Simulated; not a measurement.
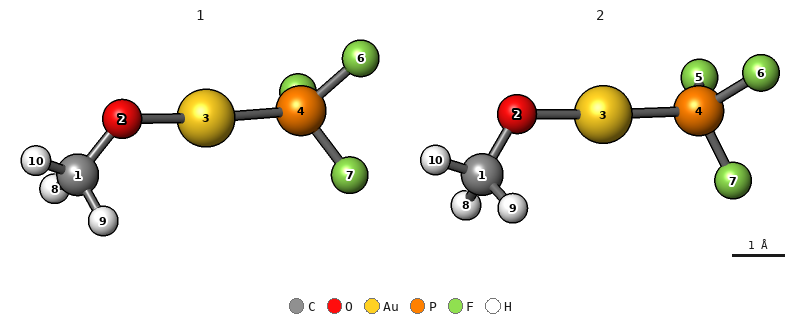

Two geometries of CH3AuF3OP, drawn at one scale. One is the start of a relaxation, the other its converged end. A ball-and-stick model, seen at a tilt.

Computed with RKS PBE0-D4/def2-TZVP. (force threshold 0.005 eV/Å; at most 150 steps)

> Which one is relaxed?

Structure 2 is the relaxed one. The start comes from GFN2-xTB. H8 moves most after the best rigid fit: 0.40 Å. By element the largest moves are H 0.40 Å, F 0.39 Å, O 0.30 Å, Au 0.16 Å, C 0.09 Å, P 0.04 Å. Near-neighbour distances that change, for instance: Au3–P4 2.213 → 2.151 Å, O2–Au3 1.977 → 1.942 Å, P4–F5 1.579 → 1.546 Å, C1–O2 1.389 → 1.400 Å. Among the angles between lasting bonds that change: F6–P4–F7 95.5° → 99.6°, Au3–P4–F7 120.8° → 116.9°, F5–P4–F6 95.3° → 99.2°. The energy falls by 19.4 kJ/mol in 25 accepted moves (29 points after the start). Largest force component: 2.1 eV/Å at the start, 0.0024 eV/Å at the end. The line search rejected the trial steps at points 12, 14, 16, 24 of the run, counted from 0. The forces were under the threshold at step 10 (counted from 0), but the run went on from there. The run took 2.9 min on 4 threads of Arm Neoverse V2 (shared host).
